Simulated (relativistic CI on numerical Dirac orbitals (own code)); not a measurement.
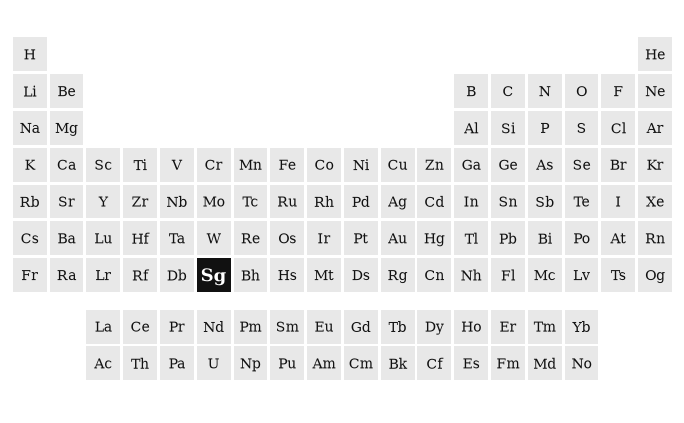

**Figure 1.** The place of seaborgium in the periodic table.

# Relativistic CI calculation, with input and output: Sg⁺

- system: Sg⁺.
- method: Dirac-Coulomb-Breit CI, KLI orbitals optimised for each configuration, model QED (radiative potential, 1s self-energy scaled to tabulated hydrogen-like ionisation energies), numerical settings as typed (relativistic CI on numerical Dirac orbitals, in-house)

Input file:
```
atom Sg  Z=106  charge=1  electrons=105
nucleus A=269  rms_radius_fm=5.9666
hamiltonian dirac-coulomb  breit=on  qed=on  c_scale=0.4
orbitals kli  potential=per-configuration
slater_scale 1
correlation none
mixing on
grid step=0.0125 r_max=161.8
scf mixing=0.4 start=green max_iterations=96 tolerance=2e-08 node_fill=0.05
configurations
  [Rn] 5f14 6d3 7s2
  [Rn] 5f14 6d4 7s
end
```

Launched within a batch (the task file carries these settings):
```bash
python <driver script> task.json out
```

The program writes its results to a structured record and prints no log; tables and figures of this report are taken from that record.

Outcome:

- outcome: not converged
- hardware: 1 CPU thread, shared host

Diagnosis:

One thing in this input was made wrong on purpose: speed of light. The run did not meet its convergence test, so its last values are not results. To bear in mind: SCF of 1s2 2s2 2p6 3s2 3p6 3d10 4s2 4p6 4d10 4f14 5s2 5p6 5d10 5f14 6s2 6p6 6d3 7s2 stopped: an orbital could not be found.
